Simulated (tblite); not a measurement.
**C6H10OSi: saddle-point search**

The run: saddle-point search of C6H10OSi. Method and program: GFN2-xTB saddle search (eigenvector following) and harmonic vibrations, gas phase (tblite 0.8.0).

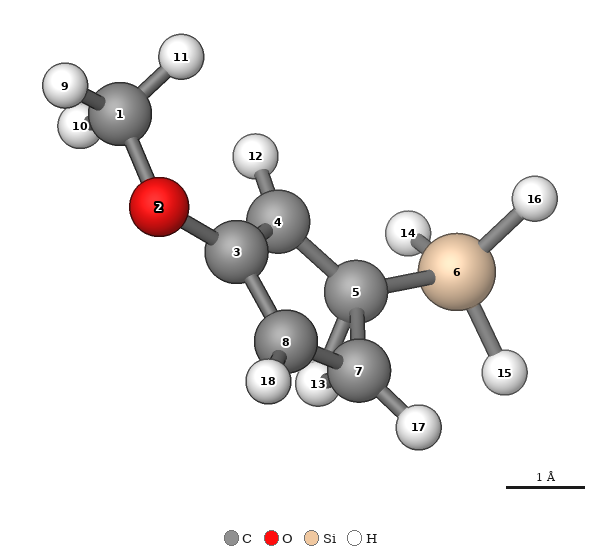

Fig. 1: The structure as given in the input (ball-and-stick view, seen at a tilt; atoms are numbered from 1 in the order of the input). Bond lengths as drawn: C–C 1.39 to 1.50 Å, C–H 1.07 to 1.29 Å, C–O 1.37 to 1.40 Å, C–Si 1.87 Å and H–Si 1.46 to 1.47 Å.

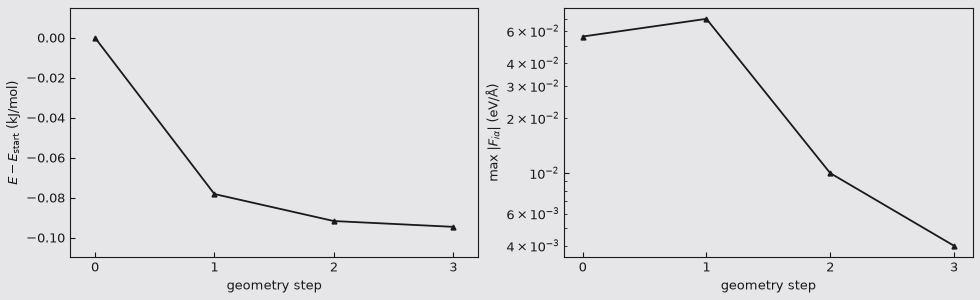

Fig. 2: Progress of the saddle-point search, step by step (steps are counted from 0).

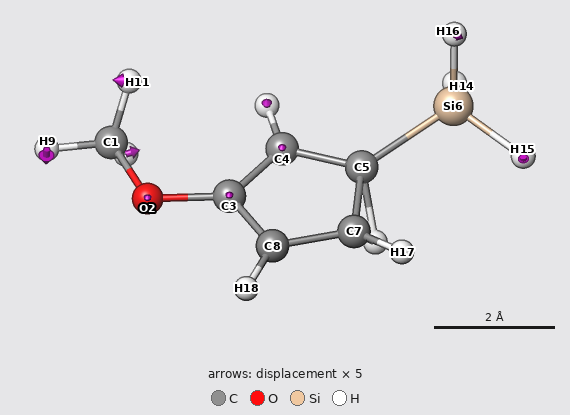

Fig. 3: The starting structure with the displacements as pink arrows, magnified 5 times (ball-and-stick view, seen at a tilt). The two geometries are laid on each other by the best rigid fit. Over 3 geometry steps the energy falls by 0.09 kJ/mol. The largest force component goes from 0.056 to 0.004 eV/Å. The largest move after the best rigid fit is that of H9, 0.076 Å. Largest moves by element: H 0.076 Å, C 0.020 Å, O 0.017 Å, Si 0.013 Å. Among the contacts that change: C5–H13 1.288 → 1.294 Å, C7–H13 1.291 → 1.285 Å. (Atoms are counted from 1 in the order of the input.)

These pictures come from the run below.

## The input
```
{"job": {"xc": "GFN2-xTB", "basis": "xTB", "kind": "saddle"}, "charge": 0, "multiplicity": 1}
C      2.937150     0.904206     0.129821
O      2.404787    -0.233392    -0.498494
C      1.054269    -0.401590    -0.390373
C      0.136955     0.357650     0.321769
C     -1.153481    -0.191660     0.161784
Si    -2.784109     0.636904     0.555929
C     -0.958434    -1.387514    -0.720840
C      0.395219    -1.452610    -1.037560
H      3.992695     0.930724    -0.136902
H      2.835282     0.844702     1.220104
H      2.450537     1.820272    -0.222697
H      0.344395     1.221034     0.926223
H     -1.153690    -1.418415     0.555045
H     -2.720049     1.230323     1.893845
H     -3.820721    -0.399827     0.530715
H     -3.080173     1.668035    -0.439726
H     -1.751203    -1.936997    -1.195814
H      0.870572    -2.191846    -1.652830
```

The first line tells a small driver script what to run in tblite; the rest is the geometry in Å.

Run as:
```bash
OMP_NUM_THREADS=1 python <driver script> task.json out
```

## Log
```
step      E/eV     max force
  0    -643.74121   0.0701
  1    -643.74202   0.0714
  2    -643.74216   0.0102
  3    -643.74219   0.0045
lowest wavenumbers (cm-1): -1162.3 74.9 98.5 133.7 138.3 213.8
```

## Trajectory as extended XYZ (Å, eV, eV/Å), 4 frames, from step=0 to step=3
```
18
Properties=species:S:1:pos:R:3:forces:R:3 step=0 energy=-643.74121
C     2.9372    0.9042    0.1298    0.0010   0.0070  -0.0030
O     2.4048   -0.2334   -0.4985   -0.0170   0.0170   0.0090
C     1.0543   -0.4016   -0.3904   -0.0100   0.0050  -0.0040
C     0.1370    0.3577    0.3218    0.0010  -0.0050   0.0000
C    -1.1535   -0.1917    0.1618    0.0080  -0.0520   0.0270
Si   -2.7841    0.6369    0.5559    0.0100  -0.0110   0.0010
C    -0.9584   -1.3875   -0.7208    0.0010  -0.0020  -0.0460
C     0.3952   -1.4526   -1.0376   -0.0070  -0.0010   0.0030
H     3.9927    0.9307   -0.1369    0.0040  -0.0040   0.0260
H     2.8353    0.8447    1.2201    0.0080  -0.0010  -0.0190
H     2.4505    1.8203   -0.2227    0.0100  -0.0070  -0.0070
H     0.3444    1.2210    0.9262    0.0030  -0.0060  -0.0140
H    -1.1537   -1.4184    0.5550   -0.0100   0.0560   0.0410
H    -2.7200    1.2303    1.8938    0.0050   0.0080  -0.0060
H    -3.8207   -0.3998    0.5307   -0.0110  -0.0060  -0.0060
H    -3.0802    1.6680   -0.4397    0.0020  -0.0020   0.0100
H    -1.7512   -1.9370   -1.1958   -0.0010  -0.0050  -0.0110
H     0.8706   -2.1918   -1.6528    0.0030   0.0110   0.0010
18
Properties=species:S:1:pos:R:3:forces:R:3 step=1 energy=-643.74202
C     2.9404    0.9008    0.1344    0.0280   0.0220   0.0060
O     2.4015   -0.2233   -0.5125    0.0070   0.0080   0.0040
C     1.0509   -0.3913   -0.4053    0.0000  -0.0010  -0.0010
C     0.1328    0.3693    0.3054   -0.0020   0.0010   0.0010
C    -1.1543   -0.1866    0.1558   -0.0010   0.0010   0.0000
Si   -2.7869    0.6290    0.5656    0.0000   0.0000   0.0000
C    -0.9597   -1.3890   -0.7184    0.0030   0.0020   0.0000
C     0.3940   -1.4483   -1.0427    0.0000   0.0010   0.0000
H     4.0110    0.8886   -0.0760   -0.0700   0.0010   0.0140
H     2.7824    0.8524    1.2194    0.0090   0.0100  -0.0490
H     2.5034    1.8308   -0.2501    0.0260  -0.0420   0.0250
H     0.3404    1.2402    0.8985   -0.0010  -0.0020  -0.0010
H    -1.1453   -1.4185    0.5525    0.0000  -0.0010   0.0010
H    -2.7094    1.2322    1.8984    0.0000  -0.0010  -0.0020
H    -3.8177   -0.4146    0.5543    0.0010   0.0010   0.0000
H    -3.1024    1.6557   -0.4285    0.0000  -0.0020   0.0020
H    -1.7515   -1.9411   -1.1925    0.0000   0.0000   0.0000
H     0.8704   -2.1864   -1.6582    0.0000   0.0000   0.0000
18
Properties=species:S:1:pos:R:3:forces:R:3 step=2 energy=-643.74216
C     2.9411    0.8998    0.1360   -0.0050  -0.0030  -0.0040
O     2.4014   -0.2228   -0.5123    0.0000   0.0010   0.0000
C     1.0508   -0.3908   -0.4052    0.0000   0.0000   0.0000
C     0.1324    0.3694    0.3056    0.0000   0.0000   0.0000
C    -1.1547   -0.1864    0.1552    0.0000   0.0000   0.0000
Si   -2.7873    0.6291    0.5649   -0.0020   0.0010   0.0010
C    -0.9597   -1.3883   -0.7196    0.0000   0.0000   0.0000
C     0.3941   -1.4474   -1.0434    0.0000   0.0000   0.0000
H     4.0080    0.8911   -0.0804    0.0100  -0.0020  -0.0010
H     2.7903    0.8476    1.2200   -0.0040  -0.0010   0.0090
H     2.5011    1.8293   -0.2406   -0.0030   0.0060  -0.0050
H     0.3397    1.2398    0.8993    0.0000   0.0000   0.0010
H    -1.1458   -1.4185    0.5514    0.0000   0.0000   0.0000
H    -2.7061    1.2406    1.8937    0.0000  -0.0010  -0.0020
H    -3.8167   -0.4161    0.5632    0.0020   0.0020   0.0000
H    -3.1078    1.6491   -0.4345    0.0010  -0.0010   0.0020
H    -1.7514   -1.9400   -1.1942    0.0000   0.0000   0.0000
H     0.8706   -2.1852   -1.6592    0.0000   0.0000   0.0000
18
Properties=species:S:1:pos:R:3:forces:R:3 step=3 energy=-643.74219
C     2.9408    0.9002    0.1355    0.0010   0.0020   0.0000
O     2.4014   -0.2230   -0.5121    0.0000   0.0000   0.0000
C     1.0508   -0.3909   -0.4053    0.0000   0.0000   0.0000
C     0.1325    0.3690    0.3059    0.0000   0.0000   0.0000
C    -1.1545   -0.1867    0.1555    0.0000   0.0000   0.0000
Si   -2.7870    0.6289    0.5655    0.0000   0.0000   0.0000
C    -0.9597   -1.3882   -0.7198    0.0000   0.0000   0.0000
C     0.3940   -1.4473   -1.0438    0.0000   0.0000   0.0000
H     4.0091    0.8882   -0.0760   -0.0040   0.0000   0.0020
H     2.7847    0.8514    1.2193    0.0000   0.0010  -0.0030
H     2.5043    1.8298   -0.2460    0.0020  -0.0020   0.0010
H     0.3399    1.2392    0.8999    0.0000   0.0000   0.0000
H    -1.1457   -1.4190    0.5512    0.0000   0.0000   0.0000
H    -2.7060    1.2396    1.8946    0.0000   0.0000   0.0000
H    -3.8165   -0.4160    0.5632    0.0000   0.0000   0.0000
H    -3.1072    1.6494   -0.4332    0.0000   0.0000   0.0000
H    -1.7514   -1.9397   -1.1946    0.0000   0.0000   0.0000
H     0.8705   -2.1848   -1.6599    0.0000   0.0000   0.0000
```

## Summary

| quantity | value |
| --- | --- |
| outcome | converged |
| total energy | −643.7422 eV |
| point group | C1 |
| hardware | 1 CPU thread, shared host |
| wall time | 3.8 s |
| peak memory | 0.2 GiB |

Hardware used: one thread of Arm Neoverse V1. The machine was shared with other jobs.
